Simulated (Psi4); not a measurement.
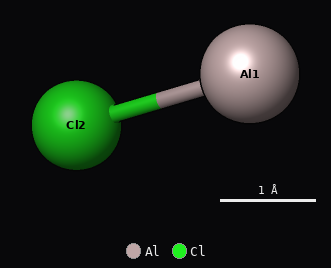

*The structure (ball-and-stick view, seen at a tilt; atoms are numbered from 1 in the order of the input). Sticks mark near contacts.*

**Single-point calculation of AlCl**

- system: AlCl (aluminium monochloride), SMILES [Al][Cl]
- method: MP2-F12/cc-pVDZ-F12, RHF (Psi4 1.11)

The geometry was optimised with B3LYP/6-31+G*.

## Input file (run.py)
```python
import psi4

psi4.set_memory(1600000000)
psi4.set_num_threads(1)
psi4.core.set_output_file('run.log', False)

with open('alcl.xyz') as f:
    atoms = ''.join(f.readlines()[2:])
mol = psi4.geometry('0 1\n' + atoms + 'symmetry c1')

psi4.set_options({
    'basis': 'cc-pVDZ-F12',
    'reference': 'rhf',
    'freeze_core': True,
})

result = psi4.energy("mp2-f12")
print('E =', round(result, 9))
```

## File alcl.xyz
```
2
AlCl
Al     0.000000     0.000000    -0.026027
Cl     0.000000     0.000000     2.150195
```

Machine: 1 thread of Intel Xeon (Granite Rapids), 16 GiB of memory available, shared host.

Run as:
```bash
python run.py
```

## Log
```
SCF Algorithm Type (re)set to DF.

   => Loading Basis Set <=

    Name: CC-PVDZ-F12
    Role: ORBITAL
    Keyword: BASIS

         ---------------------------------------------------------
                                   SCF
                              RHF Reference
                        1 Threads,   1525 MiB Core
         ---------------------------------------------------------

  ==> Geometry <==

    Molecular point group: c1
    Full point group: C_inf_v

    Geometry (in Angstrom), charge = 0, multiplicity = 1:

       Center              X                  Y                   Z               Mass
    ------------   -----------------  -----------------  -----------------  -----------------
         AL           0.000000000000     0.000000000000    -1.228402033183    26.981538530000
         CL           0.000000000000     0.000000000000     0.947819966817    34.968852682000

  Running in c1 symmetry.

  Rotational constants: A = ************  B =      0.23371  C =      0.23371 [cm^-1]
  Rotational constants: A = ************  B =   7006.59099  C =   7006.59099 [MHz]
  Nuclear repulsion =   53.739077887306536

  Charge       = 0
  Multiplicity = 1
  Electrons    = 30
  Nalpha       = 15
  Nbeta        = 15

  ==> Algorithm <==

  SCF Algorithm Type is DF.
  DIIS enabled.
  MOM disabled.
  Fractional occupation disabled.
  Guess Type is SAD.
  Energy threshold   = 1.00e-08
  Density threshold  = 1.00e-08
  Integral threshold = 1.00e-12

  ==> Primary Basis <==

  Basis Set: CC-PVDZ-F12
    Blend: CC-PVDZ-F12
    Number of shells: 30
    Number of basis functions: 78
    Number of Cartesian functions: 84
    Spherical Harmonics?: true
    Max angular momentum: 2

   => Loading Basis Set <=

    Name: (CC-PVDZ-F12 AUX)
    Role: RIFIT
    Keyword: DF_BASIS_F12

  ==> Integral Setup <==

  DFHelper Memory: AOs need 0.017 GiB; user supplied 1.118 GiB.
  SCF_SUBTYPE=INCORE selected. In-core MEM_DF algorithm will be used.
  Using in-core AOs.

  ==> MemDFJK: Density-Fitted J/K Matrices <==

    J tasked:                   Yes
    K tasked:                   Yes
    wK tasked:                   No
    Memory [MiB]:              1144
    Algorithm:                 Core
    Schwarz Cutoff:           1E-12
    Mask sparsity (%):       0.7561
    Fitting Condition:        1E-10

   => Auxiliary Basis Set <=

  Basis Set: (CC-PVDZ-F12 AUX)
    Blend: DEF2-QZVPP-RI
    Number of shells: 82
    Number of basis functions: 334
    Number of Cartesian functions: 444
    Spherical Harmonics?: true
    Max angular momentum: 5

  Minimum eigenvalue in the overlap matrix is 3.3852751702E-03.
  Reciprocal condition number of the overlap matrix is 7.1345565449E-04.
    Using symmetric orthogonalization.

  ==> Pre-Iterations <==

  SCF Guess: Superposition of Atomic Densities via on-the-fly atomic UHF (no occupation information).

   -------------------------
    Irrep   Nso     Nmo
   -------------------------
     A         78      78
   -------------------------
    Total      78      78
   -------------------------

  ==> Iterations <==

                           Total Energy        Delta E     RMS |[F,P]|

   @DF-RHF iter SAD:  -700.90429969852414   -7.00904e+02   0.00000e+00
   @DF-RHF iter   1:  -701.49227005334433   -5.87970e-01   2.81651e-03 DIIS/ADIIS
   @DF-RHF iter   2:  -701.50818102379969   -1.59110e-02   1.18590e-03 DIIS/ADIIS
   @DF-RHF iter   3:  -701.51107234653023   -2.89132e-03   1.14220e-04 DIIS/ADIIS
   @DF-RHF iter   4:  -701.51115485893683   -8.25124e-05   3.47196e-05 DIIS
   @DF-RHF iter   5:  -701.51116796578663   -1.31068e-05   1.10597e-05 DIIS
   @DF-RHF iter   6:  -701.51116915343061   -1.18764e-06   3.13822e-06 DIIS
   @DF-RHF iter   7:  -701.51116925991550   -1.06485e-07   7.93501e-07 DIIS
   @DF-RHF iter   8:  -701.51116926669772   -6.78222e-09   1.13404e-07 DIIS
   @DF-RHF iter   9:  -701.51116926680288   -1.05160e-10   2.07794e-08 DIIS
   @DF-RHF iter  10:  -701.51116926680595   -3.06954e-12   3.07474e-09 DIIS
  Energy and wave function converged.

  ==> Post-Iterations <==

    Orbital Energies [Eh]
    ---------------------

    Doubly Occupied:

       1A   -104.807688     2A    -58.525238     3A    -10.534031
       4A     -8.000497     5A     -7.999105     6A     -7.999105
       7A     -4.932526     8A     -3.240740     9A     -3.240671
      10A     -3.240671    11A     -1.061580    12A     -0.541397
      13A     -0.454456    14A     -0.454456    15A     -0.334973

    Virtual:

      16A      0.015820    17A      0.015820    18A      0.034012
      19A      0.048406    20A      0.061214    21A      0.061214
      22A      0.124907    23A      0.134254    24A      0.143240
      25A      0.143240    26A      0.248177    27A      0.302622
      28A      0.302622    29A      0.308589    30A      0.308589
      31A      0.338401    32A      0.356577    33A      0.356577
      34A      0.368870    35A      0.494509    36A      0.627207
      37A      0.627207    38A      0.627368    39A      0.627368
      40A      0.628791    41A      0.753568    42A      0.753568
      43A      0.865500    44A      1.049146    45A      1.049146
      46A      1.081850    47A      1.081850    48A      1.107392
      49A      1.187983    50A      1.187983    51A      1.225197
      52A      1.322647    53A      1.980689    54A      1.980689
      55A      2.062327    56A      2.062327    57A      2.072227
      58A      2.215565    59A      2.215565    60A      2.274810
      61A      2.392028    62A      4.367399    63A      4.367399
      64A      4.395435    65A      4.395435    66A      4.539991
      67A      5.490934    68A     10.680755    69A     10.680755
      70A     10.719117    71A     10.719117    72A     10.815571
      73A     17.673069    74A     17.673069    75A     17.712676
      76A     19.819379    77A     19.819379    78A     19.830734

    Final Occupation by Irrep:
              A
    DOCC [    15 ]
    NA   [    15 ]
    NB   [    15 ]

  @DF-RHF Final Energy:  -701.51116926680595

   => Energetics <=

    Nuclear Repulsion Energy =             53.7390778873065358
    One-Electron Energy =               -1079.7662231932411032
    Two-Electron Energy =                 324.5159760391285317
    Total Energy =                       -701.5111692668059504

Computation Completed

Properties will be evaluated at   0.000000,   0.000000,   0.000000 [a0]

Properties computed using the SCF density matrix

 Multipole Moments:

 ------------------------------------------------------------------------------------
     Multipole            Electronic (a.u.)      Nuclear  (a.u.)        Total (a.u.)
 ------------------------------------------------------------------------------------

 L = 1.  Multiply by 2.5417464519 to convert [e a0] to [Debye]
 Dipole X            :          0.0000000            0.0000000            0.0000000
 Dipole Y            :         -0.0000000            0.0000000           -0.0000000
 Dipole Z            :         -1.0057245            0.2715782           -0.7341462
 Magnitude           :                                                    0.7341462

 ------------------------------------------------------------------------------------

	total time  =          2 seconds =       0.03 minutes

  //>>>>>>>>>>>>>>>>>>>>>>>>>>>>>>>>>>>//
  //               DFMP2               //
  //<<<<<<<<<<<<<<<<<<<<<<<<<<<<<<<<<<<//

   => Loading Basis Set <=

    Name: (CC-PVDZ-F12 AUX)
    Role: RIFIT
    Keyword: DF_BASIS_F12

	 --------------------------------------------------------
	                          DF-MP2
	      2nd-Order Density-Fitted Moller-Plesset Theory
	              RMP2 Wavefunction,   1 Threads

	 --------------------------------------------------------

   => Auxiliary Basis Set <=

  Basis Set: (CC-PVDZ-F12 AUX)
    Blend: DEF2-QZVPP-RI
    Number of shells: 82
    Number of basis functions: 334
    Number of Cartesian functions: 444
    Spherical Harmonics?: true
    Max angular momentum: 5

	 --------------------------------------------------------
	                 NBF =    78, NAUX =   334
	 --------------------------------------------------------
	   CLASS    FOCC     OCC    AOCC    AVIR     VIR    FVIR
	   PAIRS      10      15       5      63      63       0
	 --------------------------------------------------------

	-----------------------------------------------------------
	 ==================> DF-MP2 Energies <====================
	-----------------------------------------------------------
	 Reference Energy          =    -701.5111692668059504 [Eh]
	 Singles Energy            =      -0.0000000000000000 [Eh]
	 Same-Spin Energy          =      -0.0508156158081703 [Eh]
	 Opposite-Spin Energy      =      -0.1580618413966679 [Eh]
	 Correlation Energy        =      -0.2088774572048382 [Eh]
	 Total Energy              =    -701.7200467240107855 [Eh]
	-----------------------------------------------------------
	 ================> DF-SCS-MP2 Energies <==================
	-----------------------------------------------------------
	 SCS Same-Spin Scale       =       0.3333333333333333 [-]
	 SCS Opposite-Spin Scale   =       1.2000000000000000 [-]
	 SCS Same-Spin Energy      =      -0.0169385386027234 [Eh]
	 SCS Opposite-Spin Energy  =      -0.1896742096760015 [Eh]
	 SCS Correlation Energy    =      -0.2066127482787249 [Eh]
	 SCS Total Energy          =    -701.7177820150847083 [Eh]
	-----------------------------------------------------------

	total time  =          0 seconds =       0.00 minutes

  //>>>>>>>>>>>>>>>>>>>>>>>>>>>>>>>>>>>//
  //              MP2-F12              //
  //<<<<<<<<<<<<<<<<<<<<<<<<<<<<<<<<<<<//

 -----------------------------------------------------------
                      DF-MP2-F12/3C(FIX)
             Density-Fitted Explicitly Correlated
               2nd Order Moeller-Plesset Theory
                RMP2 Wavefunction,  1 Threads

 -----------------------------------------------------------

 Using DF INCORE algorithm

 ===> Forming the OBS and CABS <===

  Orbital Basis Set (OBS)
  Basis Set: CC-PVDZ-F12
    Blend: CC-PVDZ-F12
    Number of shells: 30
    Number of basis functions: 78
    Number of Cartesian functions: 84
    Spherical Harmonics?: true
    Max angular momentum: 2

  Complementary Auxiliary Basis Set (CABS)
    Orthogonalizing basis for space RIBS.
    0 linear dependencies will be 'removed'.
    Projecting out 'ALL' from 'RIBS' to obtain space 'CABS'
    0 linear dependencies will be 'removed'.
        Orbital space before projecting out:    (n = 1): 210
        Orbital space after projecting out:     (n = 1): 132

  Basis Set: CABS
    Blend: CC-PVDZ-F12 + CC-PVDZ-F12-OPTRI
    Number of shells: 62
    Number of basis functions: 210
    Number of Cartesian functions: 254
    Spherical Harmonics?: true
    Max angular momentum: 4

  Auxiliary Basis Set
  Basis Set: (CC-PVDZ-F12 AUX)
    Blend: DEF2-QZVPP-RI
    Number of shells: 82
    Number of basis functions: 334
    Number of Cartesian functions: 444
    Spherical Harmonics?: true
    Max angular momentum: 5

  Frozen Core Orbitals:  10

  ----------------------------------------
      NOCC   NOBS   NCABS    NRI   NAUX
  ----------------------------------------
        15     78     132    210    334
  ----------------------------------------

 ===> Forming the Integrals <===
 No screening will be used to compute integrals
   Fock Matrix
   One-Electron Integrals
     Forming J
     Forming K

 ===> Forming the F12 Intermediate Tensors <===
   [J_AB]^(-1)
   V Intermediate
   X Intermediate
   C Intermediate
   B Intermediate

 ===> Computing F12/3C(FIX) Energy Correction <===

  i   j  |     E_F12(Singlet)     E_F12(Triplet)            E_F12
 ----------------------------------------------------------------------
 11  11  |    -0.002920376580     0.000000000000      -0.002920376580
 11  12  |    -0.007096310720    -0.000913919083      -0.008010229803
 11  13  |    -0.007955004225    -0.001337925592      -0.009292929817
 11  14  |    -0.007955004224    -0.001337925592      -0.009292929816
 11  15  |    -0.001578095513    -0.000254502638      -0.001832598151
 12  12  |    -0.004266177116     0.000000000000      -0.004266177116
 12  13  |    -0.003393878301    -0.001788130663      -0.005182008964
 12  14  |    -0.003393878300    -0.001788130663      -0.005182008963
 12  15  |    -0.002055691789    -0.000338456463      -0.002394148251
 13  13  |    -0.005386100882     0.000000000000      -0.005386100882
 13  14  |    -0.003804879608    -0.002020121474      -0.005825001082
 13  15  |    -0.000794106112    -0.000459843078      -0.001253949190
 14  14  |    -0.005386100879     0.000000000000      -0.005386100879
 14  15  |    -0.000794106112    -0.000459843077      -0.001253949189
 15  15  |    -0.003139309467     0.000000000000      -0.003139309467

 ===> DF-MP2-F12/3C(FIX) Energies <===

     RHF Reference Energy:              -701.511169266806
     CABS Singles Correction:            -0.003265753084
     CABS-corrected Reference Energy:   -701.514435019890
     MP2 Correlation Energy:             -0.208877457205
     F12/3C(FIX) Correction Energy:      -0.070617818151
     MP2-F12/3C(FIX) Correlation Energy: -0.279495275356
  Total DF-MP2-F12/3C(FIX) Energy:      -701.793930295246

	total time  =         10 seconds =       0.17 minutes
```

## Standard output
```
E = -701.793930295
```

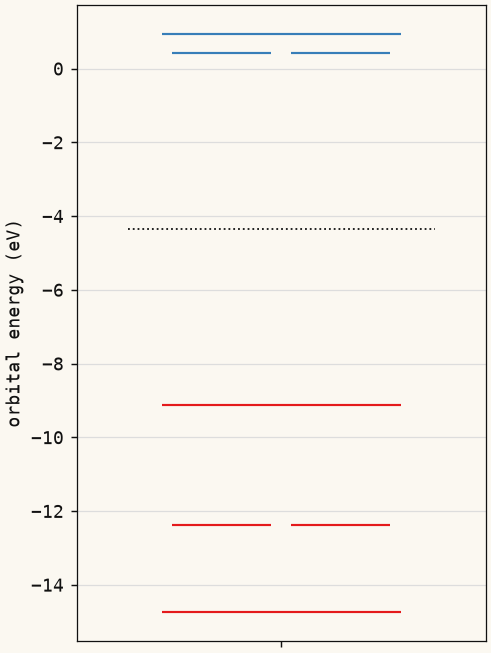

*Orbital energies near the frontier (SCF reference); the dotted line parts filled from empty levels, and levels within 0.02 eV of each other stand side by side.*

Highest filled −9.12 eV, lowest empty 0.43 eV, 9.55 eV apart.

## Key numbers

- outcome: converged
- total energy: −701.793930 hartree
- SCF energy: −701.511169 hartree
- MP2 energy: −701.720047 hartree
- correlation energy: −0.279495 hartree
- basis functions: 78
- HOMO of the SCF reference: −9.12 eV
- LUMO of the SCF reference: 0.43 eV
- wall time: 14 s
- peak memory: 0.64 GiB
